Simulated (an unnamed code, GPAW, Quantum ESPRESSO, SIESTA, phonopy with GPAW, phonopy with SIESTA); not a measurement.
# SnSe2 (P-3m1): modes at Γ in several programs, part 2 of 3

Is this structure of SnSe2 (P-3m1) stable at the zone centre, and do the programs agree?

unnamed code; DFT LDA, scalar-relativistic, plane waves, PAW (first level; the others are named where they enter).

So far. Step 2 (A first look): A gap of 0.82 eV opens on this mesh, so the crystal is taken as an insulator. Step 4 (Tight relaxation): Little changed from the start: no atom moved by 0.005 Å and no cell edge by 0.1 %.

## (5) Reference phonons by linear response

Linear response needs no supercell and no finite shift, so it serves as the reference. The response to a field is asked too, for the Born charges and infrared strengths.

File input.yaml:

```yaml
crystal:
  lattice:
    - [3.7695304131, 0.0, 0.0]
    - [-1.8847652065, 3.2645090981, 0.0]
    - [0.0, 0.0, 29.9272]
  atoms:
    - { symbol: Sn, position: [0.0, 0.0, 0.3341441899] }
    - { symbol: Se, position: [0.3333333333, 0.6666666667, 0.386885304] }
    - { symbol: Se, position: [0.6666666667, 0.3333333333, 0.2814030758] }
  periodic: [true, true, false]
kpoints:
  mp_grid: { grid: [9, 9, 1] }
hamiltonian:
  xc: lda
scf:
  occupations: { method: fixed }
output:
  eigenvalues: true
phonons:
  method: dfpt
  dielectric: true
```

Run with:

```sh
> dft run input.yaml --threads 2 --pin off --max-ram 5120MiB --backend cpu --events-out ev --progress --plain --runs-dir out
```

Numbers of over 12 decimals in the logs are rounded to 6 here.

Output:

```text
Warning: phonons.dielectric: true without phonons.rigid_motions: the static dielectric tensor ε⁰ will be withheld (ε∞, Z* and the rows of modes are given); for a crystal or a slab, whose only rigid motions are the translations, set phonons.rigid_motions: translations
Warning: crystal.symmetry: narrowed to the stabiliser of the run's FFT grids — unitary ops 12 → 6. A phonons.method: dfpt run fills in the rows of the dynamical matrix that it does not solve by its symmetry operations, which is exact only for operations that map its FFT grids onto themselves: filled in by any other, the frequencies could depend on the order in which like atoms are typed, or, by more than the grids' own error, on where the crystal sits among the grids' points. Excluded: 6 operations. The run can therefore solve more perturbations, solve them on more k-points, or both, and cost more. [rest of the remark cut]
[...]
Crystal: 3 atoms, lattice volume = 368.274 Å³
Basis set: ecut = 420 eV, 7253 PW (Γ), exchange–correlation on 54×54×432 points (8 copies of the dense FFT grid, shifted against one another)
Bands: 28, of which v1, the nominal top of the filled ones, is band 23 counted from 1 (22 counted from 0)
Symmetry: 12 space group operations
k-points: 25 of 81 (irreducible under 2 space group operations, time reversal used)
[...]
SCF iter   1: F=—  HF=-16646.869889 eV  |F-HF|=—  |Δ(HF+E_count)|=         —  Δρ=2.66e-3  dr2=1.35e-2  ethr=1.77e-3  ⟨swp⟩=7.3  Hψ=3161  notcnv=0  defer=69
[...]
SCF iter   9: F=-16646.863988 eV  HF=-16646.863988 eV  |F-HF|=1.38e-10  |Δ(HF+E_count)|=   2.31e-9  Δρ=7.06e-8  dr2=1.96e-11  ethr=1.00e-12  ⟨swp⟩=27.3  Hψ=6692  notcnv=0
SCF 1 converged in 9 iterations: F = -16646.863988 eV  dr2 = 1.96e-11
[...]
NSCF: frozen V_eff on 2 k-points
DFPT response loops at Γ: preconditioner auto → none (the input reference at scf.mixing.eps_inf says where Resta's filter doesn't serve); β = 0.50; Broyden in place of MSR1
── the response to a field inside a basis, on 12×12×1 k-points: an SCF that follows is theirs, and a resumed run solves both again ──
Bands: 24, of which v1, the nominal top of the filled ones, is band 23 counted from 1 (22 counted from 0)
k-points: 42 of 144 (irreducible under 2 space group operations, time reversal used)
[...]
Eigensolver: Dense (42 Hₖ)
SCF iter   1: F=—  HF=-16646.855434 eV  |F-HF|=—  |Δ(HF+E_count)|=         —  Δρ=5.64e-5  dr2=5.33e-6  ethr=1.00e-1
[...]
SCF iter   4: F=-16646.855434 eV  HF=-16646.855434 eV  |F-HF|=1.74e-8  |Δ(HF+E_count)|=   1.93e-8  Δρ=1.29e-6  dr2=8.46e-9  ethr=4.91e-10
SCF 1 converged in 4 iterations: F = -16646.855434 eV  dr2 = 8.46e-9
[...]
SCF converged after 9 iterations
Free energy (F): -16646.863988 eV
[...]
Internal energy: -16646.863988 eV  (E = F + TS)
E sigma→0 (E₀):  -16646.863988 eV
Fermi energy:    -6.117135 eV
[...]
--- Band table (eV; the first three rows and the last of 25) ---
  k-point 0: bands = [... 19 lower, -6.6265, -6.6265, -6.1919, -6.1919, -4.5211, -3.1052, -1.5171, -1.5171, ... 1 higher]
  k-point 1: bands = [... 19 lower, -7.3539, -7.0165, -6.8647, -6.1171, -3.9182, -2.4556, -1.6574 (-1.6574°), -1.2192, ... 1 higher]
  k-point 2: bands = [... 19 lower, -7.9709, -7.6399, -7.1392, -6.1985, -4.0957, -2.1568, -0.7326 (-0.7326°), -0.6618, ... 1 higher]
  k-point 24: bands = [... 19 lower, -9.4919, -8.3873, -7.5041, -6.6614, -4.0914, -1.5046, -0.6196, -0.0849, ... 1 higher]
  ° read free of the cell's end (the report's vacuum.weakly_bound_levels)
--- Phonons (Γ-DFPT): 6 representative perturbations + reference, on 25 of 81 k-points (Σ response iterations 22) ---
  ASR residual: 2.190e-4 → 0.000e0 eV/Å²; symmetrization residual: 9.367e-5 eV/Å²
  The last average, over the group as it would stand without the narrowing to the FFT grids, took up to 5.639e-6 eV/Å² of the zone centre's force constants
  ASR residual per site (eV/Å²): 2.19e-4 3.91e-5 2.19e-5
  Γ frequencies (cm⁻¹): 0.00 0.00 0.00 110.87 110.87 150.22 150.22 187.84 261.49
  ε∞ (high-frequency dielectric tensor):
        3.140078    -0.000000    -0.000000
       -0.000000     3.140078     0.000000
       -0.000000     0.000000     1.176747
  α∞ (the layer's polarisability for a field applied outside it; Å, Gaussian; ε∞ is over the cell's 29.927 Å):
        5.096662    -0.000000    -0.000000
       -0.000000     5.096662     0.000000
       -0.000000     0.000000     0.420929
  ε⁰ (static dielectric tensor): not given — the deck does not say what the cell's rigid motions are, and on a molecule in a box or a wire the rigid rotations would enter the sum over the modes at Γ. For a crystal or a slab, whose only rigid motions are the translations, set phonons.rigid_motions: translations.
  Born effective charges Z* (e; rows j = field, columns β = displacement):
    site 0:
         4.89515    0.00000   -0.00000
         0.00000    4.89515    0.00000
        -0.00000    0.00000    0.28183
    site 1:
        -2.44758   -0.00000    0.00000
        -0.00000   -2.44758   -0.00000
         0.00000   -0.00000   -0.14091
    site 2:
        -2.44758   -0.00000    0.00000
        -0.00000   -2.44758   -0.00000
         0.00000   -0.00000   -0.14091
  Z* charge neutrality: 6.840e-3 e pre-enforcement
  solved inside a basis spanned on kpoints, on 12×12×1 k-points, its susceptibility summed on 16×16×1: ε∞ is read to err by 1.1e-2, Z* by 4.1e-2 e (field_mesh: kpoints solves on kpoints); Z* is corrected for what the basis lacks
  optical modes at Γ without the LO–TO term, one row a degenerate level:
      ω (cm⁻¹)  modes    IR ((D/Å)²/amu)
        110.87      2             0.0000
        150.22      2            16.3145
        187.84      1             0.0000
        261.49      1             0.0270
```

The job ended after 3.7 min (2 threads of Arm Neoverse V1, shared host; peak memory 1.7 GiB; 7.3 min of CPU time).

Numbers from this step:

- sum-rule residual before enforcement: 2.19e-4 eV/Å²
- miss of the charge sum rule: 0.006840 e
- estimated error of the dielectric tensor: 0.01141
- estimated error of the Born charges: 0.04051 e
- highest optical zone-centre mode (no LO-TO term): 261.5 cm⁻¹
- lowest optical zone-centre mode: 110.9 cm⁻¹
- mean high-frequency dielectric constant: 2.486
- largest Born charge in size (third of the trace): 3.357 e

No LO-TO term; unit eigenvectors of the mass-weighted matrix. The modes at Γ (shares of kinetic energy by element, %):

| mode | frequency (cm⁻¹) | Sn % | Se % |
| --- | --- | --- | --- |
| 1 | 0.0 | 43 | 57 |
| 2 | 0.0 | 43 | 57 |
| 3 | 0.0 | 43 | 57 |
| 4 | 110.9 | 0 | 100 |
| 5 | 110.9 | 0 | 100 |
| 6 | 150.2 | 57 | 43 |
| 7 | 150.2 | 57 | 43 |
| 8 | 187.8 | 0 | 100 |
| 9 | 261.5 | 57 | 43 |

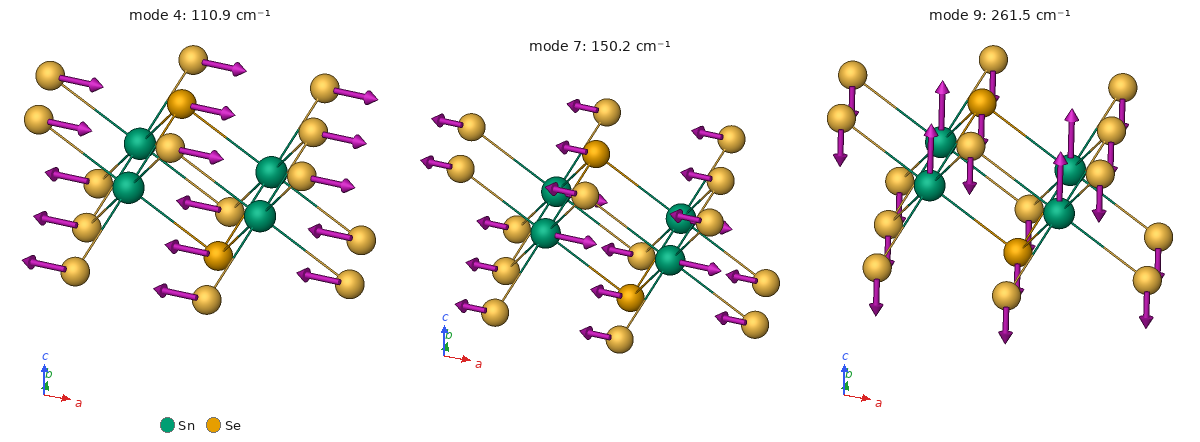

Displacement patterns of modes 4, 7 and 9 at Γ; arrows are exaggerated. Some periodic images of atoms are drawn too.

Transverse modes. Infrared lines, with heights relative to the strongest:

| position (cm⁻¹) | label | IR intensity ((D/Å)²/amu), degenerate modes summed, relative |
| --- | --- | --- |
| 111 | Eg | 0.0 |
| 150 | Eu | 100 |
| 188 | A1g | 0.0 |
| 262 | A2u | 0.2 |

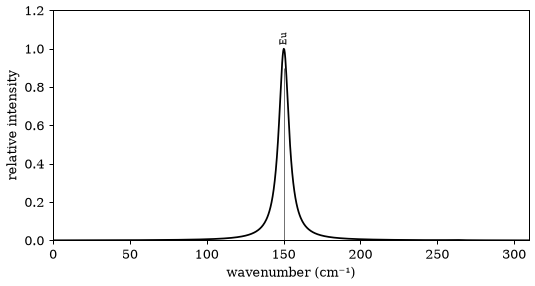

The infrared spectrum, broadened with Lorentzians of width 8 cm⁻¹; bars mark the lines.

The lowest optical mode at Γ lies at 111 cm⁻¹.

## (6) Relaxing the atoms, Quantum ESPRESSO LDA

The cell is kept, and the atoms are brought to rest at this level, so that the force constants belong to its own geometry. Plane waves with PseudoDojo NC potentials: the basis doesn't move with the atoms and converges with the cutoff.

This step: DFT LDA, scalar-relativistic, plane waves, PseudoDojo norm-conserving pseudopotentials (Quantum ESPRESSO 7.5).

File relax.py:

```python
import os
import numpy as np
from ase.io import read, write
from ase.calculators.espresso import Espresso, EspressoProfile
from ase.constraints import FixSymmetry
from ase.optimize import BFGS

def calculator(label):
    return Espresso(profile=EspressoProfile(command='mpirun -n 2 pw.x -nk 2', pseudo_dir=os.path.abspath('pseudo')), directory=label,
                    pseudopotentials={'Sn': 'Sn.upf', 'Se': 'Se.upf'}, kpts=(9, 9, 1),
                    input_data=dict(ecutwfc=78.0, ecutrho=312.0, occupations='smearing', smearing='gaussian', degauss=0.002, conv_thr=1e-10,
                                    mixing_beta=0.7, electron_maxstep=200, tprnfor=True, tstress=False))

atoms = read('POSCAR')
atoms.set_constraint(FixSymmetry(atoms, symprec=1e-3))
atoms.calc = calculator('relax')
opt = BFGS(atoms, trajectory='relax.traj')
if not opt.run(fmax=0.002, steps=80):
    raise RuntimeError('relaxation not converged')
print('cell', atoms.cell.cellpar().round(4), 'volume per atom', round(atoms.get_volume() / len(atoms), 4))
```

File POSCAR:

```
Sn Se
 1.0000000000000000
     3.7695304131100174   -0.0000000000288676    0.0000000000000000
    -1.8847652065300087    3.2645090981057585    0.0000000000000000
     0.0000000000000000    0.0000000000000000   29.9271999999999991
 Sn  Se 
   1   2
Direct
  0.0000000000000000  0.0000000000000000  0.3341441899000001
  0.3333333333333333  0.6666666666666666  0.3868853040000000
  0.6666666666666665  0.3333333333333333  0.2814030758000000
```

Run with:

```sh
> python relax.py
```

Output:

```text
[clock times left out]
Step          Energy          fmax
BFGS:    0    -8734.059266        0.015715
BFGS:    1    -8734.059273        0.013413
BFGS:    2    -8734.059290        0.000054
cell [  3.7695   3.7695  29.9272  90.      90.     120.    ] volume per atom 122.758
```

No atom moved by 0.005 Å in the relaxation.

The free energy falls by 0.0 meV an atom, and the optimiser's largest gradient ends at 5.4e-5 eV/Å.

## (7) Forces on displaced atoms, Quantum ESPRESSO LDA

At the zone centre all cells move alike, so single atoms of the unit cell are moved, by 0.02 Å along the few directions that symmetry leaves unlike. In this tall cell the chosen directions point almost along c, so the in-plane shifts are only some thousandths of an Å and the in-plane and shear modes carry more noise.

File forces.py:

```python
import os
import numpy as np
from ase.io import read, write
from ase.calculators.espresso import Espresso, EspressoProfile
from glob import glob

def calculator(label):
    return Espresso(profile=EspressoProfile(command='mpirun -n 2 pw.x -nk 2', pseudo_dir=os.path.abspath('pseudo')), directory=label,
                    pseudopotentials={'Sn': 'Sn.upf', 'Se': 'Se.upf'}, kpts=(9, 9, 1),
                    input_data=dict(ecutwfc=78.0, ecutrho=312.0, occupations='smearing', smearing='gaussian', degauss=0.002, conv_thr=1e-10,
                                    mixing_beta=0.7, electron_maxstep=200, tprnfor=True, tstress=False))

forces = []
for name in sorted(glob('POSCAR-*')):
    atoms = read(name, format='vasp')
    atoms.calc = calculator(name.replace('POSCAR', 'disp'))
    forces.append(atoms.get_forces())
    print(name, 'energy', round(atoms.get_potential_energy(), 6), 'eV  largest force', round(float(abs(forces[-1]).max()), 5), 'eV/A', flush=True)
np.save('forces.npy', np.array(forces))
```

File POSCAR:

```
Sn Se
 1.0000000000000000
     3.7695304076569833    0.0000000000000000    0.0000000000000000
    -1.8847652038284917    3.2645090933688587    0.0000000000000000
     0.0000000000000000    0.0000000000000000   29.9271999999999991
 Sn  Se 
   1   2
Direct
  0.0000000000000000  0.0000000000000000  0.3341442000000000
  0.3333333333333333  0.6666666666666666  0.3869365000000000
  0.6666666666666665  0.3333333333333333  0.2813519000000000
```

File displace.py:

```python
import phonopy
from phonopy.interface.calculator import read_crystal_structure, write_supercells_with_displacements

cell, info = read_crystal_structure('POSCAR', interface_mode='vasp')
ph = phonopy.Phonopy(cell, supercell_matrix=[1, 1, 1], primitive_matrix='P')
ph.generate_displacements(distance=0.02)
write_supercells_with_displacements('vasp', ph.supercell, ph.supercells_with_displacements)
ph.save('phonopy_disp.yaml')
print(len(ph.supercells_with_displacements), 'displaced supercells of', len(ph.supercell), 'atoms')
```

Run with:

```sh
> python displace.py
> python forces.py
```

Output:

```text
POSCAR-001 energy -8734.055932 eV  largest force 0.33664 eV/A
POSCAR-002 energy -8734.057453 eV  largest force 0.18361 eV/A
```

The run was cut off at its time limit.

The time allotted to this level ran out, so this level gives no phonons.

## (8) Atoms to rest in the given cell, GPAW LDA dzp

The cell is kept, and the atoms are brought to rest at this level, so that the force constants belong to its own geometry. Atomic orbitals (dzp) on a grid make a smaller and less complete basis than plane waves.

This step: DFT LDA, scalar-relativistic, numerical atomic orbitals (dzp), GPAW PAW setups (GPAW 26.7.0).

File relax.py:

```python
import os
import numpy as np
from ase.io import read, write
from gpaw import GPAW, FermiDirac
from ase.constraints import FixSymmetry
from ase.optimize import BFGS

def calculator(label):
    return GPAW(mode='lcao', basis='dzp', h=0.2, xc='LDA', kpts={'size': (9, 9, 1), 'gamma': True},
                occupations=FermiDirac(0.01), convergence={'density': 1e-7}, maxiter=200, txt=label + '.txt')

atoms = read('POSCAR')
atoms.set_constraint(FixSymmetry(atoms, symprec=1e-3))
atoms.calc = calculator('relax')
opt = BFGS(atoms, trajectory='relax.traj')
if not opt.run(fmax=0.002, steps=80):
    raise RuntimeError('relaxation not converged')
print('cell', atoms.cell.cellpar().round(4), 'volume per atom', round(atoms.get_volume() / len(atoms), 4))
```

File POSCAR:

```
Sn Se
 1.0000000000000000
     3.7695304131100174   -0.0000000000288676    0.0000000000000000
    -1.8847652065300087    3.2645090981057585    0.0000000000000000
     0.0000000000000000    0.0000000000000000   29.9271999999999991
 Sn  Se 
   1   2
Direct
  0.0000000000000000  0.0000000000000000  0.3341441899000001
  0.3333333333333333  0.6666666666666666  0.3868853040000000
  0.6666666666666665  0.3333333333333333  0.2814030758000000
```

Run with:

```sh
> mpirun -n 2 gpaw python relax.py
```

Output:

```text
[clock times left out]
Step          Energy          fmax
BFGS:    0      -12.835161        0.202341
BFGS:    1      -12.836240        0.170002
BFGS:    2      -12.838655        0.014868
BFGS:    3      -12.838671        0.001796
cell [  3.7695   3.7695  29.9272  90.      90.     120.    ] volume per atom 122.758
cell [  3.7695   3.7695  29.9272  90.      90.     120.    ] volume per atom 122.758
```

Step by step:

| step | energy less that of the first step (eV) | largest force (eV/Å) |
| --- | --- | --- |
| 1 | 0.0000 | 0.2023 |
| 2 | -0.0011 | 0.1700 |
| 3 | -0.0035 | 0.0149 |
| 4 | -0.0035 | 0.0018 |

The atoms that moved most (Å):

| atom | dx | dy | dz | length |
| --- | --- | --- | --- | --- |
| Se2 | 0.000 | 0.000 | 0.017 | 0.017 |
| Se3 | 0.000 | 0.000 | -0.017 | 0.017 |

The relaxed structure:

```xyz
3
Lattice="3.7695 0.0000 0.0000 -1.8848 3.2645 0.0000 0.0000 0.0000 29.9272" Properties=species:S:1:pos:R:3
Sn    0.0000    0.0000   10.0000
Se    0.0000    2.1763   11.5953
Se    1.8848    1.0882    8.4047
```

Forces of 0.039 eV/Å that break the symmetry were held off by the constraint and remain in the displaced cells.

## (9) Forces on displaced atoms, GPAW LDA dzp

In this tall cell the chosen directions point almost along c, so the in-plane shifts are only some thousandths of an Å and the in-plane and shear modes carry more noise.

File forces.py:

```python
import os
import numpy as np
from ase.io import read, write
from gpaw import GPAW, FermiDirac
from glob import glob
from ase.parallel import parprint, world

def calculator(label):
    return GPAW(mode='lcao', basis='dzp', h=0.2, xc='LDA', kpts={'size': (9, 9, 1), 'gamma': True},
                occupations=FermiDirac(0.01), convergence={'density': 1e-7}, maxiter=200, txt=label + '.txt')

forces = []
for name in sorted(glob('POSCAR-*')):
    atoms = read(name, format='vasp')
    atoms.calc = calculator(name.replace('POSCAR', 'disp'))
    forces.append(atoms.get_forces())
    parprint(name, 'energy', round(atoms.get_potential_energy(), 6), 'eV  largest force', round(float(abs(forces[-1]).max()), 5), 'eV/A', flush=True)
if world.rank == 0:
    np.save('forces.npy', np.array(forces))
```

File POSCAR:

```
Sn Se
 1.0000000000000000
     3.7695304076569833    0.0000000000000000    0.0000000000000000
    -1.8847652038284917    3.2645090933688587    0.0000000000000000
     0.0000000000000000    0.0000000000000000   29.9271999999999991
 Sn  Se 
   1   2
Direct
  0.0000000000000000  0.0000000000000000  0.3341442000000000
  0.3333333333333333  0.6666666666666666  0.3874488000000000
  0.6666666666666665  0.3333333333333333  0.2808396000000000
```

displace.py is that of step 7.

Run with:

```sh
> python displace.py
> mpirun -n 2 gpaw python forces.py
```

Output:

```text
POSCAR-001 energy -12.835019 eV  largest force 0.3468 eV/A
POSCAR-002 energy -12.836557 eV  largest force 0.22849 eV/A
POSCAR-003 energy -12.836034 eV  largest force 0.18817 eV/A
```

The largest force components lie between 0.19 and 0.35 eV/Å.

[end of part 2 of 3]

[Host names and launcher messages were left out of these logs when they were recorded.]

[Logs are printed without paths, hosts, clocks, repeated set-up lines and the standing remarks that a program may print on its own settings, such as how far it seeks lower states.]

[Hosts, paths, dates, database ids (printed as entryN), source tags and the programs' standing remarks are cut or masked in the printed files.]
